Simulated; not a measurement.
## Single-point calculation of ScB$_{2}$

ScB$_{2}$ (P6/mmm, 3 atoms in the cell), computed with DFT r2SCAN, scalar-relativistic, plane waves, PAW, no spin polarisation.

It belongs to a series of runs on one base structure; here: bands on a fine mesh, Fermi surface. Figures and captions count atoms from 1; the log counts them from 0 in places.

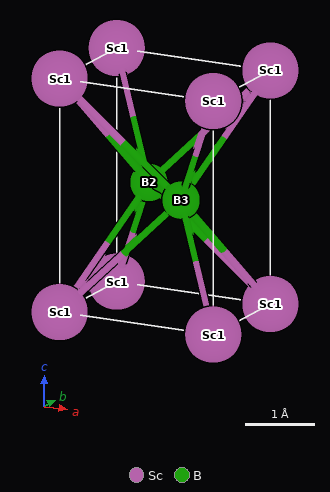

**Figure 1.** The input geometry (ball-and-stick view of the cell of the calculation, seen slightly off an axis; atoms are numbered from 1 in the order of the input).

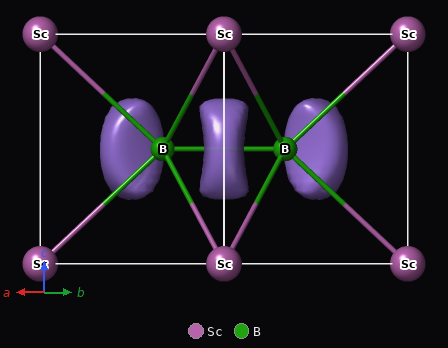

**Figure 2.** Isosurface of the electron localisation function at 0.75 (purple), seen along [110]. Only the valence region is drawn (cores and ρ < 0.01 e/Å³ removed). Sticks mark near contacts. The outline is the cell set on symmetry axes. Sc–B (2.52 Å): the ELF is about 0.20 at the midpoint (no shared pair; the contact is polar). Core electrons are frozen (PAW), so the fields are smoothed inside the atomic spheres.

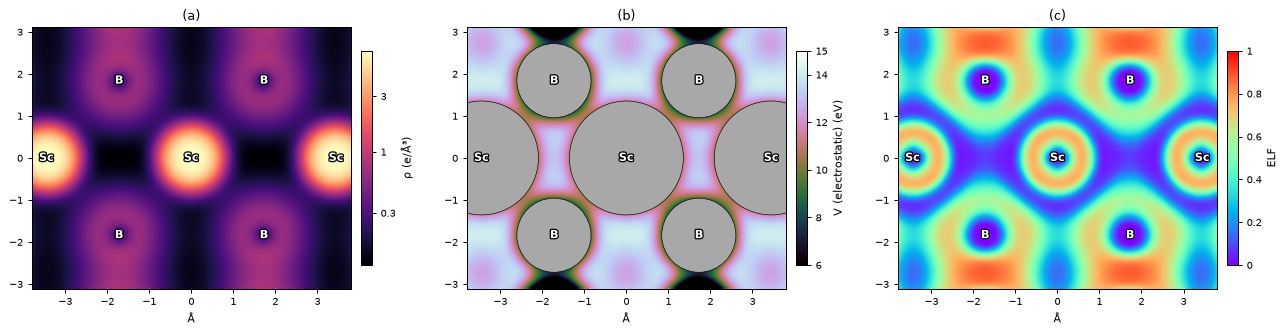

**Figure 3.** (a) valence pseudo-density; (b) electrostatic potential (local pseudopotential plus Hartree) felt by an electron; (c) ELF on the (110) plane of the conventional cell. Grey discs, where drawn, cover atomic cores. Sc–B (2.52 Å): ρ is about 0.25 e/Å³ halfway; the ELF is about 0.20 at the midpoint; a polar contact without a shared pair, in a metal. Away from the nuclei the density in this plane falls to 0.11 e/Å³ at its lowest. The strong features right at Sc lie inside the PAW spheres (semicore, d or f shells) and say nothing about bonding. Outside the cores the potential energy rises away from the atoms and is highest about 1.5 Å from the nearest atoms; outside the discs it spans about 7 eV, and its zero is arbitrary.

The input and output of the run follow.

## Input file
```yaml
crystal:
  lattice:
    - [3.1832937021, 0.0, 0.0]
    - [-1.5916468511, 2.7568132137, 0.0]
    - [0.0, 0.0, 3.4467496567]
  atoms:
    - { symbol: Sc, position: [0.0, 0.0, 0.0] }
    - { symbol: B, position: [0.3333333333, 0.6666666667, 0.5] }
    - { symbol: B, position: [0.6666666667, 0.3333333333, 0.5] }
basis:
  ecutwfc: 500
  ecutrho_ratio: 4
kpoints:
  mp_grid: { grid: [12, 12, 10] }
hamiltonian:
  xc: r2scan
scf:
  occupations: { method: gaussian, width: 0.05 }
output:
  forces: true
  stress: true
  eigenvalues: true
  eigenstates:
    nscf_kmesh: { grid: [22, 22, 18] }
    de_dk: true
    e_range: [-2.5, 2.5]
  write_density: true
  write_potential: true
  elf: true
  volumetric_format: npy
```

Run as:
```bash
dft run input.yaml --threads 4 --pin off --max-ram 9216MiB --backend cpu --events-out ev --progress --plain --runs-dir out
```

## Output
```
Engine: dft, aarch64-unknown-linux-gnu
Pseudopotentials: kind: paw
Pseudopotential: Sc, paw, valence charge 11, recommended cutoff 500 eV (meta_gga), Sc.paw
Pseudopotential: B, paw, valence charge 3, recommended cutoff 500 eV (meta_gga), B.paw
Functional definition: r2SCAN
  parameter k0 = 0.174
  parameter k1 = 0.065
  parameter a1 = 4.9479
  exchange = r2scan_x(k0 = k0, k1 = k1, a1 = a1)
  correlation = r2scan_c
Crystal: 3 atoms, lattice volume = 30.248 Å³
Basis set: ecut = 500 eV, 775 PW (Γ), exchange–correlation on 96×96×108 points (64 copies of the dense FFT grid, shifted against one another)
Bands: 13, of which v1, the nominal top of the filled ones, is band 9 counted from 1 (8 counted from 0)
Symmetry: 24 space group operations
Space group: P6/mmm (ITA 191), of the structure as read, at distance tolerance 3.1e-5 Å
k-points: 114 of 1440
Non-local potential: Sc, projectors of the file, l = 0: 3, l = 1: 2, l = 2: 3, l = 3: 1
Non-local potential: B, projectors of the file, l = 0: 2, l = 1: 2, l = 2: 1
PAW form: soft (Blöchl's): semilocal exchange-correlation on the pseudo side does not see the compensation charge
PAW frozen core: Sc, regenerated for the run's functional (the file was generated under x = pbe(κ = 0.804, μ = 0.2195149727645171), c = pbe(β = 0.06672455060314922))
PAW frozen core: B, regenerated for the run's functional (the file was generated under x = pbe(κ = 0.804, μ = 0.2195149727645171), c = pbe(β = 0.06672455060314922))
PAW one-centre angular grid: Sc, 590 points (default); XC on 160 Gauss nodes
PAW one-centre angular grid: B, 302 points (default); XC on 160 Gauss nodes
Initial density: superposition of atomic densities (neutral atoms: chi_scale 0, normalization atom), corrected by the library's trained network
Initial wavefunctions: pseudopotential atomic-orbital guess
Functional: x = r2scan, c = r2scan; τ floored in thin density (d = 2e-4 eV/Å³)
SCF iter   1: F=—  HF=-2456.323951 eV  |F-HF|=—  |Δ(HF+E_count)|=         —  Δρ=1.01e-2  dr2=3.59e-2  dr2_τ=2.29e-1  ethr=1.77e-3  ⟨swp⟩=4.4  Hψ=7023  notcnv=0
preconditioner: auto → none  [insulator: Δε(μ)=0.056 eV  Ē_g=9.072 eV  σ=0.050 eV  W_gap=0.57  n_scr=8 (ndim 8)  ℏωp=20.3 eV  f_vac=0.000  D(μ)=0.65/eV (n_scr^D=2)  ε∞_Penn≈6.0]
SCF iter   2: F=—  HF=-2456.400854 eV  |F-HF|=—  |Δ(HF+E_count)|=   7.69e-2  Δρ=4.80e-3  dr2=6.63e-3  dr2_τ=1.07e-3  ethr=2.11e-4  ⟨swp⟩=2.1  Hψ=3666  notcnv=0  defer=49
SCF iter   3: F=—  HF=-2456.399848 eV  |F-HF|=—  |Δ(HF+E_count)|=   1.01e-3  Δρ=2.57e-3  dr2=9.70e-4  dr2_τ=4.72e-5  ethr=3.90e-5  ⟨swp⟩=2.2  Hψ=2412  notcnv=0  defer=49
SCF iter   4: F=—  HF=-2456.400445 eV  |F-HF|=—  |Δ(HF+E_count)|=   5.97e-4  Δρ=4.18e-4  dr2=9.63e-5  dr2_τ=8.12e-6  ethr=5.71e-6  ⟨swp⟩=2.0  Hψ=1946  notcnv=0  defer=49
SCF iter   5: F=—  HF=-2456.400421 eV  |F-HF|=—  |Δ(HF+E_count)|=   2.49e-5  Δρ=1.57e-4  dr2=1.12e-5  dr2_τ=1.34e-7  ethr=5.66e-7  ⟨swp⟩=2.6  Hψ=1870  notcnv=0  defer=49
SCF iter   6: F=—  HF=-2456.400418 eV  |F-HF|=—  |Δ(HF+E_count)|=   2.21e-6  Δρ=1.22e-5  dr2=1.70e-8  dr2_τ=2.53e-9  ethr=6.56e-8  ⟨swp⟩=2.1  Hψ=1903  notcnv=0  defer=49
SCF iter   7: F=—  HF=-2456.400419 eV  |F-HF|=—  |Δ(HF+E_count)|=   1.82e-7  Δρ=2.24e-6  dr2=1.44e-9  dr2_τ=7.20e-11  ethr=1.00e-10  ⟨swp⟩=2.2  Hψ=2392  notcnv=0  defer=49
SCF iter   8: F=—  HF=-2456.400419 eV  |F-HF|=—  |Δ(HF+E_count)|=  6.51e-10  Δρ=3.40e-7  dr2=2.81e-11  dr2_τ=8.59e-13  ethr=8.46e-12  ⟨swp⟩=2.0  Hψ=1948  notcnv=0  defer=49
SCF iter   9: F=-2456.400419 eV  HF=-2456.400419 eV  |F-HF|=9.09e-13  |Δ(HF+E_count)|=  2.64e-11  Δρ=7.06e-8  dr2=1.62e-12  dr2_τ=1.81e-14  ethr=1.00e-12  ⟨swp⟩=6.7  Hψ=5894  notcnv=0
SCF 1 converged in 9 iterations: F = -2456.400419 eV  dr2 = 1.62e-12
  greatest PAW one-centre occupation: 1.000 electrons in one spin orbital (limit 2), on the Sc atom at site 0 (counted from 0), in its partial waves of l = 1
NSCF: frozen V_eff on 520 k-points
SCF converged after 9 iterations
Free energy (F): -2456.400419 eV
Harris-Foulkes:  -2456.400419 eV  (|F-HF|=9.09e-13)
Internal energy: -2456.399392 eV  (E = F + TS)
E sigma→0 (E₀):  -2456.399905 eV
Entropy (-TS):   -0.001026 eV (-0.342 meV/atom)
Fermi energy:    12.184242 eV
--- Per-component energies (eV) ---
  E_band       = -104.932040
  E_kinetic    = 361.288382
  E_local      = -733.225712  (includes V_loc(G=0)·N_el)
  E_nonlocal   = 102.100210
  E_hartree    = 252.812371
  E_xc         = -165.250757
  E_vxc        = -227.003623  (∫ρ·V_xc dr)
  E_paw        = -1123.916255  (= ΣΔE_a)
  E_vpaw       = -126.825714  (= ΣTr[D̂ρ^β])
  E_aug_tail   = 0.000001  (compensation charges beyond the density's cutoff)
  E_vtau       = 13.109660  (kinetic-family band-sum trace: ∫τ·v_τ [+ j·A + Jᵃ·Aᵃ] dr)
  E_ewald      = -1149.932256
  E_core_change = -0.275376  (= ΣΔE_core)
  E_smearing   = -0.001026  (= −TS)
  E_closure    = 0.000000  (closes the sum)
  Σ components = -2456.400419   (vs F -2456.400419, Δ=0.00e0)
--- Forces (eV/Å), atoms counted from 1 ---
  atom   1  Sc    -0.00000000    -0.00000000     0.00000000
  atom   2  B     -0.00000000     0.00000000    -0.00000000
  atom   3  B      0.00000000    -0.00000000     0.00000000
  max |Σ_I F_I| component: 3.70e-17 eV/Å
--- Stress (GPa, compression-positive) ---
       -5.638624      -0.000000       0.000000
        0.000000      -5.638624       0.000000
        0.000000       0.000000       7.193321
  P = ⅓ Tr σ = -1.3613 GPa (-13.613 kbar)
--- Band table (eV; the first three rows and the last of 114) ---
  k-point 0: bands = ["-38.2685", "-16.0070", "-15.7213", "-15.7213", "-0.2875", "10.6229", "10.9744", "10.9744", "11.9828", "16.4328", "16.4328", "17.4701", "17.4701"]
  k-point 1: bands = ["-38.2671", "-16.0282", "-15.7197", "-15.7197", "-0.1676", "9.7671", "11.0652", "11.0652", "12.7699", "15.9514", "15.9514", "17.2422", "17.2422"]
  k-point 2: bands = ["-38.2637", "-16.0833", "-15.7155", "-15.7155", "0.1701", "8.4854", "11.3296", "11.3296", "13.8780", "15.1770", "15.1770", "16.6399", "16.6399"]
  k-point 113: bands = ["-38.1868", "-16.0799", "-16.0125", "-16.0125", "4.4455", "4.4455", "7.7324", "10.3835", "10.3835", "17.0693", "18.3075", "18.3075", "18.6758"]
--- Fermi surface from the table of eigenstates, both spin states counted (twice the sheets' area in a run without spin) ---
  How far the three rows differ hints at the mesh's error and does not bound it.
  reading                E - E_F (eV)   area (Å⁻²)  resistivity times mean free path along x, y, z (Ω·m²), under one mean free path over the surface
  by tetrahedra                0.0287       27.267  1.0602e-15  1.0602e-15  1.2670e-15
  by the states' slopes  not read: the table lacks a row of a band that the level cuts (widen output.eigenstates.e_range, raise output.eigenstates.top_band)
  on every second point        0.0468       26.378  1.0930e-15  1.0930e-15  1.3181e-15
```

## Results in brief

```csv
quantity,value
outcome,converged
space group (tolerance 0.01 Å),P6/mmm (191)
electrons treated,17
free energy,−2456.4004 eV
Fermi energy,12.184 eV
gap on the k-point mesh,none (metallic)
pressure,−1.36 GPa
largest force (length of the vector),under 0.001 eV/Å
hardware,"4 threads of Arm Neoverse V2, 24 GiB of memory available, shared host"
wall time,6.3 s (CPU time 21 s)
peak memory,0.51 GiB
```
